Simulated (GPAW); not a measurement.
# Co1 on Ta4 110: moments or none

Aim: find out whether Co1 on Ta4 110 carries moments when they start parallel, and what they gain.

Method: PBE; plane waves with GPAW's PAW setups, scalar-relativistic, in GPAW 26.7.0.

### Step 1. The starting structure

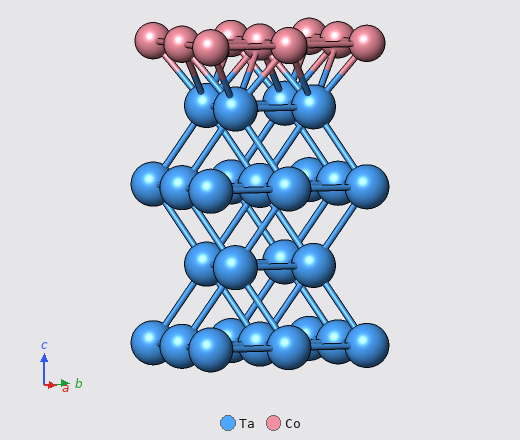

The starting structure, seen from the side, with the c axis up (tantalum blue, cobalt pink). 2×2×1 cells are drawn. Some periodic images of atoms are drawn too.

The cell holds 5 atoms: 4 Ta and 1 Co. Cell: a = 2.860 Å, b = 2.860 Å, c = 20.886 Å, α = 90.0°, β = 90.0°, γ = 109.5°. ideal sites on the substrate's mesh, layer spacings from atomic volumes, unrelaxed, 12 A of vacuum. Vacuum lies along c.

Structure file:

```cif
data_structure
_symmetry_space_group_name_H-M 'P 1'
_symmetry_Int_Tables_number 1
_cell_length_a 2.8605
_cell_length_b 2.8605
_cell_length_c 20.8860
_cell_angle_alpha 90.000
_cell_angle_beta 90.000
_cell_angle_gamma 109.471
_cell_volume 161.12
loop_
_atom_site_label
_atom_site_type_symbol
_atom_site_fract_x
_atom_site_fract_y
_atom_site_fract_z
_atom_site_occupancy
Ta1 Ta 0.00000 0.00000 0.28727 1
Ta2 Ta 0.50000 0.50000 0.39899 1
Ta3 Ta 0.00000 0.00000 0.51071 1
Ta4 Ta 0.50000 0.50000 0.62242 1
Co5 Co 0.00000 0.00000 0.71273 1
```

### Step 2. Start 1: ferro +

The parallel start comes first: it fits the smallest cell, keeps the most symmetry and shows whether parallel moments form.

order1.py

```python
import json
import numpy as np
from ase import Atoms
from ase.parallel import paropen, parprint
from gpaw import GPAW

atoms = Atoms(['Ta', 'Ta', 'Ta', 'Ta', 'Co'],
    cell=[[1.6515, -2.335574, 0.0],
         [1.6515, 2.335574, 0.0],
         [0.0, 0.0, 20.88598]],
    scaled_positions=[[0.0, 0.0, 0.287274],
         [0.5, 0.5, 0.39899],
         [0.0, 0.0, 0.510706],
         [0.5, 0.5, 0.622422],
         [0.0, 0.0, 0.712726]],
    pbc=True,
    magmoms=[0.0, 0.0, 0.0, 0.0, 1.8])
atoms.calc = GPAW(mode={'name': 'pw', 'ecut': 450},
    xc='PBE',
    kpts={'size': (18, 18, 1), 'gamma': True},
    occupations={'name': 'fermi-dirac', 'width': 0.05},
    convergence={'density': 1e-05, 'energy': 1e-05},
    maxiter=200,
    mixer={'name': 'pulay', 'beta': 0.03, 'nmaxold': 8, 'weight': 100},
    symmetry={'tolerance': 1e-4},
    txt='order1.txt')
e = atoms.get_potential_energy(force_consistent=True)
res = {'free_energy': e, 'energy_sigma0': atoms.get_potential_energy(), 'fermi_energy': atoms.calc.get_fermi_level()}
res['moments'] = atoms.get_magnetic_moments().tolist()
res['total'] = atoms.get_magnetic_moment()
parprint('site moments (muB):', np.round(res['moments'], 3))
parprint(f"total moment: {res['total']:.3f} muB")
parprint(f'free energy: {e:.6f} eV')
atoms.calc.write('order1.gpw')
with paropen('results.json', 'w') as f:
    json.dump(res, f)
```

Launch:

```console
OMP_NUM_THREADS=1 mpirun -n 4 gpaw python order1.py > order1.log
```

Numbers of over 12 decimals in the logs are rounded to 6 here.

What it wrote:

```text
site moments (muB): [-0.006  0.017  0.007  0.013  1.403]
total moment: 1.433 muB
free energy: -45.287218 eV

--- order1.txt ---
Input parameters:
  mode=PW(ecut=450),
  convergence={'density': 1e-05, 'energy': 1e-05},
  kpts=MonkhorstPack(size=(18, 18, 1), gamma=True),
  maxiter=200,
  mixer=Pulay(name='pulay', nmaxold=8, beta=0.03, weight=100, sigma=0.015, g_ss=None),
  occupations=Occupations(name='fermi-dirac', width=0.05),
  symmetry=Symmetry(tolerance=0.0001),
  xc=XC(name='PBE')

Diagonalizing LCAO Hamiltonian
Converting LCAO to pw mode

       Co

           Ta

       Ta

           Ta

       Ta

Atoms  # Å, Bohr magnetons
|   | symbol |        x |        y |         z |    initial magnetic moments |
|---|--------|----------|----------|-----------|-----------------------------|
| 0 |     Ta | 0.000000 | 0.000000 |  5.999999 | ( 0.0000,  0.0000,  0.0000) |
| 1 |     Ta | 1.651500 | 0.000000 |  8.333297 | ( 0.0000,  0.0000,  0.0000) |
| 2 |     Ta | 0.000000 | 0.000000 | 10.666595 | ( 0.0000,  0.0000,  0.0000) |
| 3 |     Ta | 1.651500 | 0.000000 | 12.999893 | ( 0.0000,  0.0000,  0.0000) |
| 4 |     Co | 0.000000 | 0.000000 | 14.885981 | ( 0.0000,  0.0000,  1.8000) |

Unit cell  # Å
| periodic |        x |         y |         z |   lengths |     angles |
|----------|----------|-----------|-----------|-----------|------------|
|      yes | 1.651500 | -2.335574 |  0.000000 |  2.860482 |  90.000000 |
|      yes | 1.651500 |  2.335574 |  0.000000 |  2.860482 |  90.000000 |
|      yes | 0.000000 |  0.000000 | 20.885980 | 20.885980 | 109.471228 |

Number of symmetries: 4

BZ-sampling:
  Number of BZ points: 324
  Number of IBZ points: 91

  Monkhorst-Pack size: [18, 18, 1]
  Monkhorst-Pack shift: [0.027778, 0.027778, 0.0]

K-points  # in reciprocal-cell coordinates
|     |                                coordinates |     weight |
|-----|--------------------------------------------|------------|
|   0 | ( -0.00000000,  -0.00000000,   0.00000000) | 0.00308642 |
|   1 | (  0.05555556,  -0.05555556,   0.00000000) | 0.00617284 |
|   2 | (  0.05555556,  -0.00000000,   0.00000000) | 0.01234568 |
|   3 | (  0.05555556,   0.05555556,   0.00000000) | 0.00617284 |
|   4 | (  0.11111111,  -0.11111111,   0.00000000) | 0.00617284 |
|   5 | (  0.11111111,  -0.05555556,   0.00000000) | 0.01234568 |
|   6 | (  0.11111111,  -0.00000000,   0.00000000) | 0.01234568 |
|   7 | (  0.11111111,   0.05555556,   0.00000000) | 0.01234568 |
|   8 | (  0.11111111,   0.11111111,   0.00000000) | 0.00617284 |
|   9 | (  0.16666667,  -0.16666667,   0.00000000) | 0.00617284 |
| ... |                                            |            |
|  90 | (  0.50000000,   0.50000000,   0.00000000) | 0.00308642 |

Plane wave coefficients: 3536
Cutoff: 450.000000 eV

Spin-components: 2 (collinear spins)
Bands:           42
Projectors:      30
Spin-degeneracy: 1
Datatype:        complex128

Parallelization:
  kpt:    4
  domain: 1
  band:   1

Density:
  Valence electrons: 61.0
  Components: 2
  Grid points: [ 14  14 105]
  Charge: 0.0  # |e|

Potential:
  Grid points: [ 14  14 105]

species:
  Ta:
    name:    Tantalum
    Z:       73.0
    valence: 13
    core:    60
    charge:  0.0  # [|e|]
    compensation charges:
      type: gauss
      rc: 0.42  # [Å]
      lmax: 2
    cutoffs:
      filter: 2.36  # [Å]
      core: 3.45  # [Å]
    projectors
    | kind |    occ | energy [eV] | rcut [Å] |
    |------|--------|-------------|----------|
    |   5s |  2.000 |     -72.790 |    1.365 |
    |   6s |  2.000 |      -5.429 |    1.365 |
    |   5p |  6.000 |     -39.427 |    1.349 |
    |   6p |  0.000 |      -1.396 |    1.349 |
    |   5d |  3.000 |      -3.603 |    1.307 |
    |    d |        |      23.609 |    1.307 |

    Using partial waves for Ta as LCAO basis

  Co:
    name:    Cobalt
    Z:       27.0
    valence: 9
    core:    18
    charge:  0.0  # [|e|]
    compensation charges:
      type: gauss
      rc: 0.32  # [Å]
      lmax: 2
    cutoffs:
      filter: 1.87  # [Å]
      core: 2.55  # [Å]
    projectors
    | kind |    occ | energy [eV] | rcut [Å] |
    |------|--------|-------------|----------|
    |   4s |  2.000 |      -5.469 |    1.005 |
    |   4p |  0.000 |      -1.277 |    1.058 |
    |   3d |  7.000 |      -8.205 |    1.005 |
    |    s |        |      21.742 |    1.005 |
    |    p |        |      25.934 |    1.058 |
    |    d |        |      19.007 |    1.005 |

    Using partial waves for Co as LCAO basis

Reference energy: -1734592.475509  # eV

eigensolver:
  PPCG
  Converge bands: occupied
  niter=2

density mixing:
  Pulay-Mixer
  Linear mixing parameters: 0.03
  Old densities: 8
  Fourier metric: weight=100, sigma=0.015

occupation numbers:
  Fermi-Dirac:
    width: 0.0500  # eV

poisson solver:
  ecut: 3600.000000  # eV

xc functional:
  name: PBE with 2 nearest neighbor stencil

convergence criteria:
- Maximum integral of absolute [dens]ity change: 1e-05 electrons / valence electron
- Maximum [total energy] change in last 3 cyles: 1e-05 eV / valence electron
- Maximum integral of absolute [eigenst]ate change: 4e-08 eV^2 / valence electron
maximum number of iterations: 200

SCF iterations
|iter     |      energy | eigst |  dens |  magmom |
|---------|-------------|-------|-------|---------|
|iter:   1|       0s |  -47.788668 | +0.14 |       |  +1.8032|
|iter:   2|       8s |  -48.900794 | -1.18 | -0.96 |  +1.7711|
|iter:   3|      17s |  -46.520468 | -1.74 | -0.95 |  +1.7757|
|iter:   4|      25s |  -46.273376 | -2.48 | -1.08 |  +1.7601|
|iter:   5|      33s |  -45.834707 | -1.88 | -1.13 |  +1.7222|
|iter:   6|      42s |  -45.428258 | -1.49 | -1.23 |  +1.6612|
|iter:   7|      50s |  -45.323373 | -1.80 | -1.39 |  +1.6174|
|iter:   8|      58s |  -45.333588 | -1.93 | -1.48 |  +1.6098|
|iter:   9|      67s |  -45.233706 | -1.81 | -1.51 |  +1.5286|
|iter:  10|      75s |  -45.229609 | -2.85 | -1.78 |  +1.5146|
[... 28 iterations left out ...]
|iter:  39|     306s |  -45.262562c| -7.66c| -4.26 |  +1.4329|
|iter:  40|     310s |  -45.262563c| -8.35c| -4.45 |  +1.4330|
|iter:  41|     314s |  -45.262564c| -8.21c| -4.47 |  +1.4330|
|iter:  42|     318s |  -45.262563c| -8.57c| -4.52 |  +1.4330|
|iter:  43|     322s |  -45.262562c| -8.26c| -4.55 |  +1.4330|
|iter:  44|     326s |  -45.262562c| -8.47c| -4.64 |  +1.4330|
|iter:  45|     330s |  -45.262563c| -8.06c| -4.72 |  +1.4331|
|iter:  46|     334s |  -45.262563c| -8.34c| -4.91 |  +1.4331|
|iter:  47|     338s |  -45.262562c| -8.13c| -4.93 |  +1.4330|
|iter:  48|     342s |  -45.262561c| -8.64c| -5.00c|  +1.4329|

Converged in 48 steps
Energy contributions relative to reference atoms: (reference = -1734592.475509)

Energy contributions:
  Kinetic:          31.024961
  Coulomb:         -33.004412
  Zero:             -0.803801
  External:          0.000000
  Xc:              -42.454653
  Entropy:          -0.049313
  Spinorbit:         0.000000
  ----------------------------
  Free energy:     -45.287218
  Extrapolated:    -45.262561

dipole moment: (-32.585881, -0.000000, 0.086504)  # |e|*Ang

Total magnetic moment: (0.000000, 0.000000, 1.432947)

Local magnetic moments
|        x |        y |         z |
|----------|----------|-----------|
| 0.000000 | 0.000000 | -0.006272 |  # Ta   0
| 0.000000 | 0.000000 |  0.017334 |  # Ta   1
| 0.000000 | 0.000000 |  0.006887 |  # Ta   2
| 0.000000 | 0.000000 |  0.012736 |  # Ta   3
| 0.000000 | 0.000000 |  1.403424 |  # Co   4

Fermi level: 4.073
Eigenvalues  # (at kpt = [-0.000, -0.000, 0.000])
| band index |      eig [eV] | occ [0-1] |      eig [eV] | occ [0-1] |
|------------|---------------|-----------|---------------|-----------|
|          0 |       -63.311 |     1.000 |       -63.314 |     1.000 |
|        ... |               |           |               |           |
|         22 |         2.209 |     1.000 |         2.743 |     1.000 |
|         23 |         2.256 |     1.000 |         3.033 |     1.000 |
|         24 |         2.397 |     1.000 |         3.303 |     1.000 |
|         25 |         2.580 |     1.000 |         3.395 |     1.000 |
|         26 |         2.653 |     1.000 |         3.646 |     1.000 |
|         27 |         3.074 |     1.000 |         3.696 |     0.999 |
|         28 |         3.690 |     1.000 |         3.928 |     0.948 |
|         29 |         3.743 |     0.999 |         4.094 |     0.396 |
|         30 |         4.289 |     0.013 |         4.468 |     0.000 |
|         31 |         4.457 |     0.000 |         4.505 |     0.000 |
|         32 |         4.553 |     0.000 |         4.602 |     0.000 |
|         33 |         4.916 |     0.000 |         5.088 |     0.000 |
|         34 |         5.224 |     0.000 |         5.280 |     0.000 |
|         35 |         5.639 |     0.000 |         5.719 |     0.000 |
|         36 |         6.528 |     0.000 |         6.589 |     0.000 |
|        ... |               |           |               |           |
|         41 |         7.920 |     0.000 |         7.886 |     0.000 |

No gap
No difference between direct/indirect transitions
```

Wall time 6 min (4 MPI ranks of Arm Neoverse V2, shared host); peak memory 1.3 GiB; 24 min of CPU time.

Spin moment in the augmentation sphere by atom:

| atom | spin moment in the augmentation sphere (μB) |
| --- | --- |
| Ta1 | -0.01 |
| Ta2 | 0.02 |
| Ta3 | 0.01 |
| Ta4 | 0.01 |
| Co5 | 1.40 |

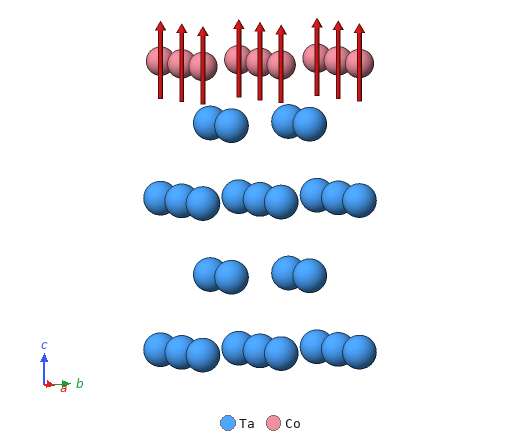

Spin moment in the augmentation sphere as arrows, the longest 1.40 μB. Up and down stand for the sign. Arrows give size and sign along the axis of quantisation, drawn up and down the page. 2×2×1 cells are drawn. Some periodic images of atoms are drawn too.

Numbers from this step:

```yaml
magnetization: 1.433 μB
final_state: ferromagnetic
```

After 48 cycles the largest moment stands at 1.40 μB.

### Step 3. Order 2, typed as no spin polarisation

This run holds no moments, which gives a state to set the others against.

nospin.py is the script of step 2 with these lines changed:

```diff
@@ -15,4 +15,3 @@
          [0.0, 0.0, 0.712726]],
-    pbc=True,
-    magmoms=[0.0, 0.0, 0.0, 0.0, 1.8])
+    pbc=True)
 atoms.calc = GPAW(mode={'name': 'pw', 'ecut': 450},
@@ -25,11 +24,7 @@
     symmetry={'tolerance': 1e-4},
-    txt='order1.txt')
+    txt='nospin.txt')
 e = atoms.get_potential_energy(force_consistent=True)
 res = {'free_energy': e, 'energy_sigma0': atoms.get_potential_energy(), 'fermi_energy': atoms.calc.get_fermi_level()}
-res['moments'] = atoms.get_magnetic_moments().tolist()
-res['total'] = atoms.get_magnetic_moment()
-parprint('site moments (muB):', np.round(res['moments'], 3))
-parprint(f"total moment: {res['total']:.3f} muB")
 parprint(f'free energy: {e:.6f} eV')
-atoms.calc.write('order1.gpw')
+atoms.calc.write('nospin.gpw')
 with paropen('results.json', 'w') as f:
```

Launch:

```console
OMP_NUM_THREADS=1 mpirun -n 4 gpaw python nospin.py > nospin.log
```

What it wrote:

```text
free energy: -45.147886 eV

--- nospin.txt ---
Input parameters:
  mode=PW(ecut=450),
  convergence={'density': 1e-05, 'energy': 1e-05},
  kpts=MonkhorstPack(size=(18, 18, 1), gamma=True),
  maxiter=200,
  mixer=Pulay(name='pulay', nmaxold=8, beta=0.03, weight=100, sigma=0.015, g_ss=None),
  occupations=Occupations(name='fermi-dirac', width=0.05),
  symmetry=Symmetry(tolerance=0.0001),
  xc=XC(name='PBE')

Diagonalizing LCAO Hamiltonian
Converting LCAO to pw mode

       Co

           Ta

       Ta

           Ta

       Ta

Atoms  # Å, Bohr magnetons
|   | symbol |        x |        y |         z |    initial magnetic moments |
|---|--------|----------|----------|-----------|-----------------------------|
| 0 |     Ta | 0.000000 | 0.000000 |  5.999999 | ( 0.0000,  0.0000,  0.0000) |
| 1 |     Ta | 1.651500 | 0.000000 |  8.333297 | ( 0.0000,  0.0000,  0.0000) |
| 2 |     Ta | 0.000000 | 0.000000 | 10.666595 | ( 0.0000,  0.0000,  0.0000) |
| 3 |     Ta | 1.651500 | 0.000000 | 12.999893 | ( 0.0000,  0.0000,  0.0000) |
| 4 |     Co | 0.000000 | 0.000000 | 14.885981 | ( 0.0000,  0.0000,  0.0000) |

Unit cell  # Å
| periodic |        x |         y |         z |   lengths |     angles |
|----------|----------|-----------|-----------|-----------|------------|
|      yes | 1.651500 | -2.335574 |  0.000000 |  2.860482 |  90.000000 |
|      yes | 1.651500 |  2.335574 |  0.000000 |  2.860482 |  90.000000 |
|      yes | 0.000000 |  0.000000 | 20.885980 | 20.885980 | 109.471228 |

Number of symmetries: 4

BZ-sampling:
  Number of BZ points: 324
  Number of IBZ points: 91

  Monkhorst-Pack size: [18, 18, 1]
  Monkhorst-Pack shift: [0.027778, 0.027778, 0.0]

Plane wave coefficients: 3536
Cutoff: 450.000000 eV

Spin-components: 1 (collinear spins)
Bands:           41
Projectors:      30
Spin-degeneracy: 2
Datatype:        complex128

Parallelization:
  kpt:    4
  domain: 1
  band:   1

Density:
  Valence electrons: 61.0
  Components: 1
  Grid points: [ 14  14 105]
  Charge: 0.0  # |e|

Potential:
  Grid points: [ 14  14 105]

[... setups left out ...]
Reference energy: -1734592.475509  # eV

eigensolver:
  PPCG
  Converge bands: occupied
  niter=2

density mixing:
  Pulay-Mixer
  Linear mixing parameters: 0.03
  Old densities: 8
  Fourier metric: weight=100, sigma=0.015

occupation numbers:
  Fermi-Dirac:
    width: 0.0500  # eV

poisson solver:
  ecut: 3600.000000  # eV

xc functional:
  name: PBE with 2 nearest neighbor stencil

convergence criteria:
- Maximum integral of absolute [dens]ity change: 1e-05 electrons / valence electron
- Maximum [total energy] change in last 3 cyles: 1e-05 eV / valence electron
- Maximum integral of absolute [eigenst]ate change: 4e-08 eV^2 / valence electron
maximum number of iterations: 200

SCF iterations
|iter     |      energy | eigst |  dens |
|---------|-------------|-------|-------|
|iter:   1|       0s |  -48.259474 | +0.13 |       |
|iter:   2|       5s |  -49.901498 | -1.02 | -1.02 |
|iter:   3|       9s |  -46.711504 | -1.53 | -0.96 |
|iter:   4|      13s |  -46.433415 | -2.46 | -1.13 |
|iter:   5|      17s |  -45.808109 | -1.66 | -1.16 |
|iter:   6|      21s |  -46.002518 | -1.57 | -1.30 |
|iter:   7|      26s |  -45.349673 | -1.59 | -1.24 |
|iter:   8|      30s |  -45.321532 | -2.30 | -1.48 |
|iter:   9|      34s |  -45.167181 | -2.56 | -1.46 |
|iter:  10|      38s |  -45.138834 | -2.02 | -1.64 |
[... 16 iterations left out ...]
|iter:  27|     108s |  -45.112685c| -7.42c| -4.00 |
|iter:  28|     112s |  -45.112687c| -6.99 | -4.06 |
|iter:  29|     116s |  -45.112685c| -6.88 | -4.19 |
|iter:  30|     118s |  -45.112685c| -7.69c| -4.40 |
|iter:  31|     121s |  -45.112685c| -7.43c| -4.44 |
|iter:  32|     122s |  -45.112685c| -7.74c| -4.53 |
|iter:  33|     124s |  -45.112684c| -7.46c| -4.59 |
|iter:  34|     126s |  -45.112684c| -8.08c| -4.81 |
|iter:  35|     128s |  -45.112684c| -7.99c| -4.88 |
|iter:  36|     130s |  -45.112684c| -8.44c| -5.06c|

Converged in 36 steps
Energy contributions relative to reference atoms: (reference = -1734592.475509)

Energy contributions:
  Kinetic:          29.056695
  Coulomb:         -31.396245
  Zero:             -0.798494
  External:          0.000000
  Xc:              -41.939437
  Entropy:          -0.070404
  Spinorbit:         0.000000
  ----------------------------
  Free energy:     -45.147886
  Extrapolated:    -45.112684

dipole moment: (-32.574573, -0.000000, 0.070064)  # |e|*Ang

Fermi level: 4.020
Eigenvalues  # (at kpt = [-0.000, -0.000, 0.000])
| band index |      eig [eV] | occ [0-2] |
|------------|---------------|-----------|
|          0 |       -63.370 |     2.000 |
|        ... |               |           |
|         22 |         2.657 |     2.000 |
|         23 |         2.956 |     2.000 |
|         24 |         3.067 |     2.000 |
|         25 |         3.173 |     2.000 |
|         26 |         3.353 |     2.000 |
|         27 |         3.629 |     1.999 |
|         28 |         3.633 |     1.999 |
|         29 |         3.786 |     1.982 |
|         30 |         4.342 |     0.003 |
|         31 |         4.414 |     0.001 |
|         32 |         4.524 |     0.000 |
|         33 |         4.947 |     0.000 |
|         34 |         5.203 |     0.000 |
|         35 |         5.751 |     0.000 |
|         36 |         6.528 |     0.000 |
|         37 |         7.192 |     0.000 |
|        ... |               |           |
|         40 |         7.730 |     0.000 |

No gap
No difference between direct/indirect transitions
```

Elapsed: 2.3 min, on 4 MPI ranks; peak memory 1 GiB.

Read from the output:

```
final state : non-magnetic (no spin polarisation)
```

It lies 139 meV a seeded atom over the first start.

### Step 4. Energies of the orders

These are free energies at a smearing of 0.05 eV, so its entropy term is in the differences. They are divided by the number of seeded atoms, so that cells of unlike size compare.

Orders:

| start | final state | typed order kept | energy over the lowest (meV a seeded atom) | largest site moment (μB) | net moment (μB a primitive cell) | mesh matched | CPU time (s) |
| --- | --- | --- | --- | --- | --- | --- | --- |
| ferro + | ferromagnetic | yes | 0 | 1.403 | 1.433 | yes | 1428 |
| no spin polarisation | non-magnetic | - | 139.3 | 0 | 0 | yes | 553.8 |

### Step 5. What came out

```
lower run                          : with moments
largest site moment                : 1.40 μB
energy gained by spin polarisation : 139 meV a seeded atom
```

The crystal holds moments, up to 1.40 μB, and gains 139 meV a seeded atom by them. No antiferromagnetic order was tried, so the session says nothing on how the moments order.

[Logs and program files are shortened in this print: banners, set-up blocks, solver, clock and traceback lines can be left out without a mark of their own.]

[Logs are printed without paths, hosts, clocks, repeated set-up lines and the standing remarks that a program may print on its own settings, such as how far it seeks lower states.]

[Hosts, paths, dates, database ids (printed as entryN), source tags and the programs' standing remarks are cut or masked in the printed files.]

[Where a cell is said to come from a database of computed structures, the database is the Materials Project.]
